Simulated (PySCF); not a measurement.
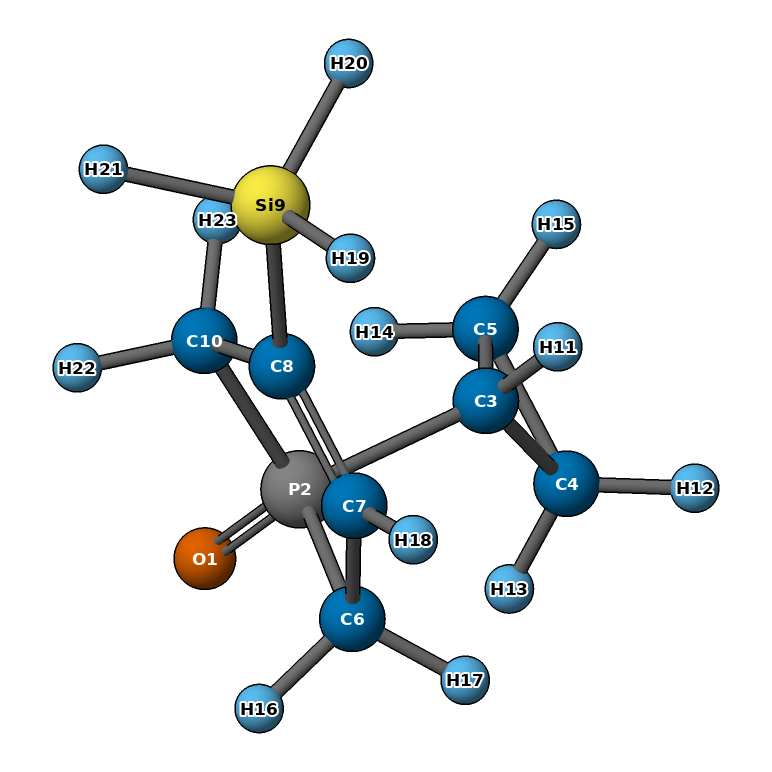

The questions are on Hirshfeld charges. The computed structure is the end point of a GFN2-xTB optimisation. No frequency run is at hand to confirm it as a minimum. Level of theory: PBE0/pcSseg-1, gas phase (PySCF 2.14.0).

Question: Which atom carries the highest charge (most positive or least negative)?

Answer: P2 (0.44 e).

Question: And the lowest?

Answer: O1 (−0.40 e).

List the Hirshfeld charges.

```tsv
atom	value (e)
O1	−0.40
P2	0.44
C3	−0.09
C4	−0.08
C5	−0.08
C6	−0.12
C7	−0.04
C8	−0.09
Si9	0.31
C10	−0.12
H11	0.05
H12	0.05
H13	0.05
H14	0.05
H15	0.05
H16	0.06
H17	0.05
H18	0.05
H19	−0.07
H20	−0.08
H21	−0.07
H22	0.05
H23	0.05
```

The geometry is semi-empirical. Around P, Si such bond lengths and angles can be off by a tenth of an ångström or more and by several degrees, and values that hang on the shape move with them.

Cost: the PBE0/pcSseg-1 NMR shielding run behind this (23 atoms in its input) needed 3.1 min of wall time on one thread (processor not recorded).
